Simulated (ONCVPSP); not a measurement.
# Fluorine: generating and testing an ONCV potential

Aim: build the potential from the settings below, then test how well it stands in for the atom: other configurations, scattering, ghost states and the plane-wave cutoff that it needs.

Program: ONCVPSP 4.0.1. Reference atom: LDA (Perdew-Wang 92), scalar-relativistic, spherical and spin-unpolarised. All values are calculated.

### 1 The design

The settings as typed:

* element: fluorine (F, Z = 9)
* type: optimised norm-conserving Vanderbilt (ONCV)
* frozen core: [He]
* valence charge: 7
* reference configuration: 2s2 2p3 (charge +2)
* partial waves: 2s: rc 0.80 bohr, ncon 4, nbas 7, qcut 7.2 1/bohr, 2 projectors, debl 2.9 Ha; 2p: rc 0.85 bohr, ncon 3, nbas 6, qcut 10.1 1/bohr, 2 projectors, debl 2 Ha; d scattering state at 0.18 Ha: rc 0.65 bohr, ncon 4, nbas 8, qcut 14.5 1/bohr, 1 projector
* local potential: polynomial inside 0.50 bohr (lpopt 3, dvloc0 2 Ha)
* core correction: not asked for

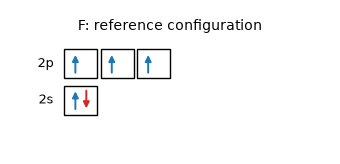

The outer shells as boxes. The arrows follow Hund's rule for the drawing; the calculation itself is spin-unpolarised.

An earlier all-electron run gives the scale for the radii.

All-electron outer shells of the reference configuration (LDA (PZ), scalar-relativistic, ld1.x):

```
shell  level (eV)  outermost node (bohr)  outermost maximum (bohr)
   1s     -705.77                      –                      0.12
   2s      -67.61                   0.24                      0.73
   2p      -49.11                      –                      0.65
```

### 2 The generation run

F.dat reads:

```
# ATOM AND REFERENCE CONFIGURATION
# atsym  z   nc   nv     iexc    psfile
  F 9.00    1    2  -001012      upf
#
#   n    l    f
    1    0    2.00
    2    0    2.00
    2    1    3.00
#
# PSEUDOPOTENTIAL AND OPTIMIZATION
# lmax
    2
#
#   l,   rc,      ep,       ncon, nbas, qcut
    0    0.80    0.00    4    7    7.20
    1    0.85    0.00    3    6   10.10
    2    0.65    0.18    4    8   14.50
#
# LOCAL POTENTIAL
# lloc, lpopt,  rc(5),   dvloc0
    4    3    0.50    2.00
#
# VANDERBILT-KLEINMAN-BYLANDER PROJECTORs
# l, nproj, debl
    0    2    2.90
    1    2    2.00
    2    1    2.60
#
# MODEL CORE CHARGE
# icmod, fcfact, rcfact
    0    0.00    0.00
#
# LOG DERIVATIVE ANALYSIS
# epsh1, epsh2, depsh
   -4.00    5.00    0.02
#
# OUTPUT GRID
# rlmax, drl
    6.00    0.01
#
# TEST CONFIGURATIONS
# ncnf
    4
# nvcnf
#   n    l    f
    2
    2    0    2.00
    2    1    5.00
#
    2
    2    0    2.00
    2    1    4.00
#
    2
    2    0    2.00
    2    1    2.00
#
    2
    2    0    1.00
    2    1    5.00
#
```

Command:

```
oncvpsp.x < F.dat > F.out
```

What the program wrote to F.out (without the consistency checks and plot data):

```text
ONCVPSP  (Optimized Norm-Conservinng Vanderbilt PSeudopotential)
scalar-relativistic version 4.0.1

#   n    l    f        energy (Ha)
    1    0    2.00    -2.5936031E+01
    2    0    2.00    -2.4847637E+00
    2    1    3.00    -1.8051411E+00

Reference configufation results
  iterations    23
  all-electron total energy (Ha)   -9.70546157D+01

Begin loop to  construct optimized pseudo wave functions
and semi-local pseudopoentials for all angular momenta

   Wellstate for l =  0  n =  4
     eigenvalue =   0.4152
     asymptotic potential =   0.9152
     half-point radius =  3.5832

Calculating optimized projector #   1

 for l=   0

    Fraction of norm inside rc  0.432032
    Optimizing pswf for qcut=   7.19 a_B^-1,  ecut=  25.86 Ha
    Residual kinetic energy error=  2.06D-02 Ha

    Energy error per electron        Cutoff
         Ha          eV             Ha
         0.01000     0.27211       34.34
         0.00100     0.02721      160.00
         0.00010     0.00272      195.22
         0.00001     0.00027      271.86

Calculating optimized projector #   2

 for l=   0

    Fraction of norm inside rc  0.030447
    Optimizing pswf for qcut=   7.19 a_B^-1,  ecut=  25.86 Ha
    Residual kinetic energy error=  3.10D-03 Ha

    Energy error per electron        Cutoff
         Ha          eV             Ha
         0.01000     0.27211       14.25
         0.00100     0.02721       34.20
         0.00010     0.00272      123.89
         0.00001     0.00027      250.30

   Wellstate for l =  1  n =  4
     eigenvalue =   0.1949
     asymptotic potential =   0.6949
     half-point radius =  5.0468

Calculating optimized projector #   1

 for l=   1

    Fraction of norm inside rc  0.536822
    Optimizing pswf for qcut=  10.11 a_B^-1,  ecut=  51.14 Ha
    Residual kinetic energy error=  3.00D-03 Ha

    Energy error per electron        Cutoff
         Ha          eV             Ha
         0.01000     0.27211       43.99
         0.00100     0.02721       88.80
         0.00010     0.00272      207.91

Calculating optimized projector #   2

 for l=   1

    Fraction of norm inside rc  0.035010
    Optimizing pswf for qcut=  10.11 a_B^-1,  ecut=  51.14 Ha
    Residual kinetic energy error=  5.27D-04 Ha

    Energy error per electron        Cutoff
         Ha          eV             Ha
         0.01000     0.27211       32.87
         0.00100     0.02721       47.49
         0.00010     0.00272       76.29
         0.00001     0.00027      160.63

   Wellstate for l =  2  n =  3
     eigenvalue =   0.1800
     asymptotic potential =   0.6800
     half-point radius =  2.0764

Calculating optimized projector #   1

 for l=   2

    Fraction of norm inside rc  0.004638
    Optimizing pswf for qcut=  14.52 a_B^-1,  ecut= 105.44 Ha
    Residual kinetic energy error=  2.28D-06 Ha

    Energy error per electron        Cutoff
         Ha          eV             Ha
         0.01000     0.27211       12.38
         0.00100     0.02721       30.50
         0.00010     0.00272       58.15
         0.00001     0.00027       87.17

Construct Vanderbilt / Kleinmman-Bylander projectors

B matrix Hermiticity error, ll=   0
   1   2   -1.4978E-04

  Orthonormal projector coefficients  3.3322E+01  9.6784E+00

B matrix Hermiticity error, ll=   1
   1   2   -9.1734E-05

  Orthonormal projector coefficients -9.0283E+00 -3.1756E+00

Pseudoatom total energy  -21.895938

Diagnostic tests using Vanderbilt-Kleinman-Bylander pseudopotentials
  1 or more projectors used as specified by nproj input data

   l    rcore       rmatch      e in        delta e   norm test  slope test

   0   0.8037126   0.8281151  -2.4847637  -0.0000393   1.0000791   1.0001586
   0   0.8037126   0.8281151   0.4152363   0.0000140   1.0002646   1.0002646

   1   0.8532584   0.8791652  -1.8051411  -0.0001886   1.0000493   0.9998118
   1   0.8532584   0.8791652   0.1948589  -0.0001698   1.0001652   1.0001652

   2   0.6518857   0.6716784   0.1800000   0.0003070   1.0000060   1.0000060

 Testing for bound ghosts
   n   l    E NL Schr. Eq   E Basis Diag.   E Cutoff

   1   0       -2.484803       -2.460087    289.32

   2   1       -1.805330       -1.782996    210.90

   3   2       -0.275822        1.623209    598.88

 Testing for highly-localized positive-energy ghosts
       l    <radius>/rc     E Basis Diag.   E Cutoff

Test configuration 0

   n   l     f        eae           eps        diff
   1   0  2.0000  -25.93603064
   2   0  2.0000   -2.48476370   -2.48480302   -3.93D-05
   2   1  3.0000   -1.80514109   -1.80532965   -1.89D-04

    Total energies and differences
      AE_ref= -9.70546157D+01  AE_tst= -9.70546157D+01  dif=  0.00D+00
      PS_ref= -2.18959384D+01  PS_tst= -2.18959384D+01  dif=  7.11D-15
      PSP excitation error= -7.11D-15

Test configuration 1

   n   l     f        eae           eps        diff
   1   0  2.0000  -24.21580463
   2   0  2.0000   -1.08958287   -1.08745322    2.13D-03
   2   1  5.0000   -0.41509348   -0.41622138   -1.13D-03

    Total energies and differences
      AE_ref= -9.70546157D+01  AE_tst= -9.91888721D+01  dif= -2.13D+00
      PS_ref= -2.18959384D+01  PS_tst= -2.40331380D+01  dif= -2.14D+00
      PSP excitation error=  2.94D-03

Test configuration 2

   n   l     f        eae           eps        diff
   1   0  2.0000  -24.97733168
   2   0  2.0000   -1.73003278   -1.72933977    6.93D-04
   2   1  4.0000   -1.04586209   -1.04764612   -1.78D-03

    Total energies and differences
      AE_ref= -9.70546157D+01  AE_tst= -9.84701333D+01  dif= -1.42D+00
      PS_ref= -2.18959384D+01  PS_tst= -2.33127973D+01  dif= -1.42D+00
      PSP excitation error=  1.34D-03

Test configuration 3

   n   l     f        eae           eps        diff
   1   0  2.0000  -27.07676834
   2   0  2.0000   -3.33555757   -3.33397888    1.58D-03
   2   1  2.0000   -2.67718527   -2.67062273    6.56D-03

    Total energies and differences
      AE_ref= -9.70546157D+01  AE_tst= -9.48224572D+01  dif=  2.23D+00
      PS_ref= -2.18959384D+01  PS_tst= -1.96662915D+01  dif=  2.23D+00
      PSP excitation error=  2.51D-03

Test configuration 4

   n   l     f        eae           eps        diff
   1   0  2.0000  -24.97478519
   2   0  1.0000   -1.73649635   -1.73447862    2.02D-03
   2   1  5.0000   -1.04943645   -1.05228453   -2.85D-03

    Total energies and differences
      AE_ref= -9.70546157D+01  AE_tst= -9.77845125D+01  dif= -7.30D-01
      PS_ref= -2.18959384D+01  PS_tst= -2.26308524D+01  dif= -7.35D-01
      PSP excitation error=  5.02D-03
```

Run time: 2 s. Hardware: 1 thread, shared host.

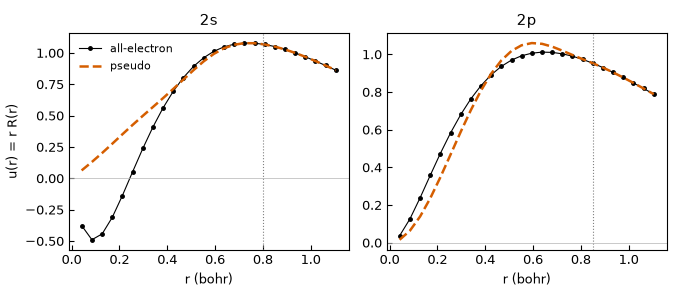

All-electron and pseudo partial waves (2s, 2p), with the matching radii dotted. The curves join 26 sampled radii.

### 3 The configuration tests of the same run

Energies count from the reference configuration 2s2 2p3; the error is all-electron less pseudo.

| valence configuration | charge | ΔE all-electron (eV) | error AE − PS (meV) |
| --- | --- | --- | --- |
| 2s2 2p5 | 0 | -58.076 | +80 |
| 2s2 2p4 | +1 | -38.518 | +36 |
| 2s2 2p2 | +3 | 60.740 | +68 |
| 2s1 2p5 | +1 | -19.861 | +137 |

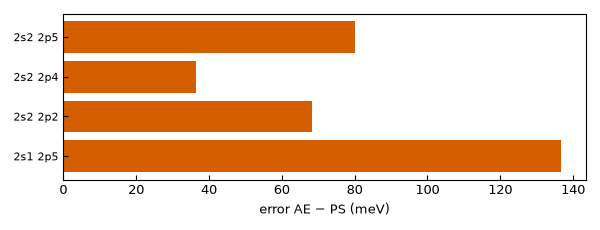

Error of the potential in each test configuration.

### 4 Logarithmic derivatives

Taken from the files of the generation run. The phase is arctan(r·R′/R) of the radial function R, unwrapped, with energies in Ha. A pole is an energy at which the radial function vanishes at the test radius. The pseudo phase is shifted by a multiple of π to meet the all-electron one at the reference energy. Levels narrower than the energy grid can be missing from the poles. The last column is the largest difference on the grid between −0.5 and +0.5 Ha.

| channel | radius (bohr) | reference (Ha) | poles AE | poles PS | window around the reference with phases within 0.05 rad (Ha) | largest difference near zero (rad) |
| --- | --- | --- | --- | --- | --- | --- |
| s | 0.81 | -2.48 | 4.92 | 4.92 | the whole range | 0.000 |
| p | 0.86 | -1.81 | 2.03 | 2.03 | the whole range | 0.000 |
| d | 0.66 | 0.18 | none | none | the whole range | 0.000 |

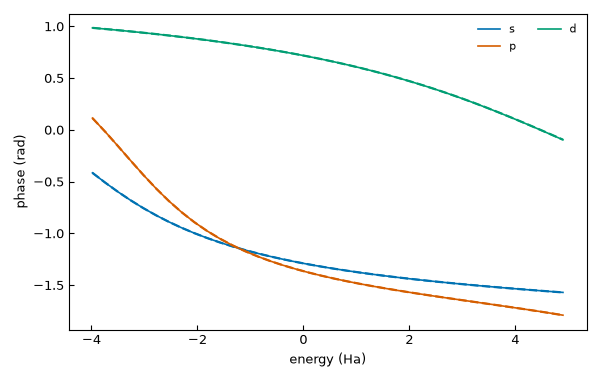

Phases by channel: all-electron solid, pseudo dashed.

### 5 Plane-wave cutoff and ghosts

From the same output: the cutoffs (Ha) at which the residual kinetic energy of the hardest occupied pseudo-wave falls to 1 and 0.1 mHa per electron are 160 Ha and 208 Ha.

The program's own ghost test: no bound ghost flagged; no localised positive-energy state flagged.

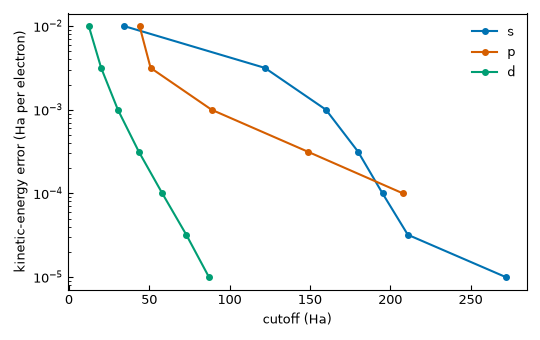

Convergence profile of the first projector's wave in each channel.

### 6 What came out

```
                                                quantity                  value
  cutoffs for 1 and 0.1 mHa per electron, occupied waves      160 Ha and 208 Ha
                                            bound ghosts             none found
                                          GHOST(+) flags     none at low energy
                            largest test error (AE − PS)  +137 meV, for 2s1 2p5
largest phase difference near zero energy, channels read              0.000 rad
```

What this shows: The worst unpolarised test, 2s1 2p5, is off by 137 meV on 19.9 eV; by total energies transferability rates as poor. By its cutoff, 160 Ha for the looser tolerance, it is very hard. At the looser tolerance the 2s wave is the slowest; 2p needs 89 Ha. It is free of bound ghosts as far as tested. Near zero energy the phases of the channels with partial waves agree within 0.001 rad. These are tests on the free atom; a crystal test is still owed.
